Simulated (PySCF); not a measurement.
C4H11F2NSi

```xyz
19

C    -0.8689   -1.8850    0.9825
C    -0.2971   -0.8296    0.0422
C    -1.2740    0.3304   -0.1448
N    -0.6398    1.2904   -1.0314
C     1.0220   -0.2572    0.5499
Si    1.6147    1.2680   -0.4084
F     1.7779    1.0355   -1.9956
F     3.2059    1.2551   -0.0612
H    -1.0798   -1.4501    1.9576
H    -0.1586   -2.6972    1.1157
H    -1.7933   -2.2987    0.5831
H    -0.1242   -1.2861   -0.9387
H    -1.4418    0.8169    0.8190
H    -2.2397   -0.0274   -0.5263
H    -0.6158    0.9400   -1.9823
H    -1.1099    2.1876   -1.0307
H     0.9099    0.0096    1.6016
H     1.7920   -1.0278    0.5096
H     1.3106    2.6348   -0.0492
```

Geometry: GFN2-xTB.

Level of theory: PBE0/pcSseg-1, SCF density, gas phase, non-relativistic (PySCF).

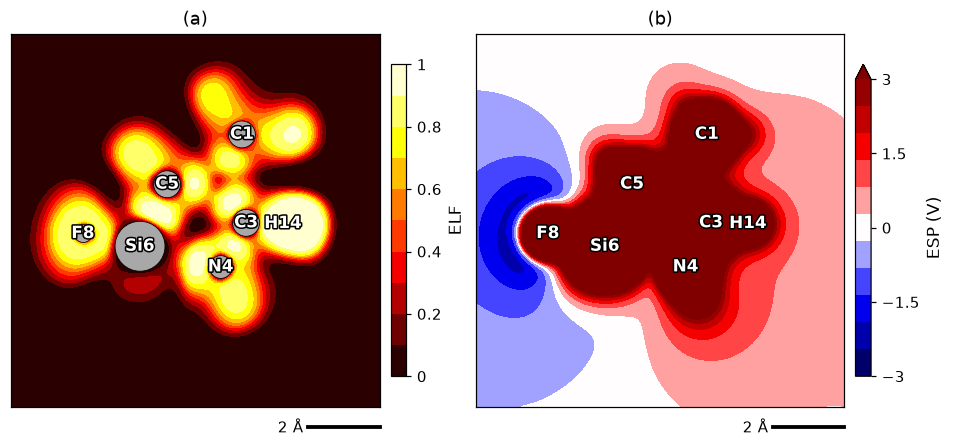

Figure 1. (a) electron localisation function; (b) electrostatic potential on the plane of atoms C5, Si6 and F8. Grey discs cover the atomic cores in the ELF map.

### What do the fields say about this system?

- The section cuts through C, N, Si, F and H sites.
- C–N (1.45 Å): the ELF peaks at about 0.95 between the atoms: a covalent bond.
- Si–F (1.63 Å): the ELF peaks at about 0.85 in the valence shell of F, 0.6 Å from its nucleus, and is about 0.50 at the midpoint.
- C–Si (1.90 Å): the ELF peaks at about 0.95 between the atoms; localised, covalent bonding.
- C–H (1.10 Å): the ELF climbs to about 1 towards the hydrogen, as it does in any bond to H (a covalent bond by its length).
- The ELF also peaks beside F8, away from the bonds: lone-pair regions.
- In this plane, outside the dense part of the molecule, the potential is most negative (−2.1 V) near F8.

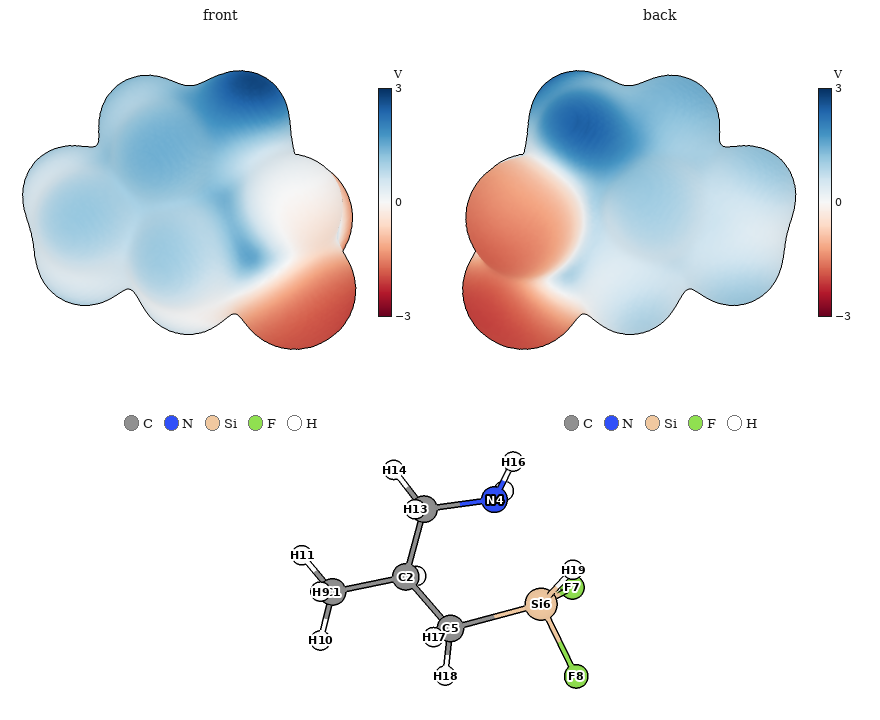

Figure 2. The molecular electrostatic potential painted on the density surface at 0.004 e/bohr³, seen from the front and from behind; red is negative and blue positive. The bare structure is drawn below in the same view.

### Describe the electrostatic potential map.

The most negative region (about −2.0 V) lies over F8, the most positive (about +2.6 V) over H16.

The PBE0/pcSseg-1 NMR shielding run behind this (19 atoms in its input) took 58 s (wall time) on one thread of Arm Neoverse V1, with a peak memory of 0.88 GiB. The host was shared, so the time is rough.
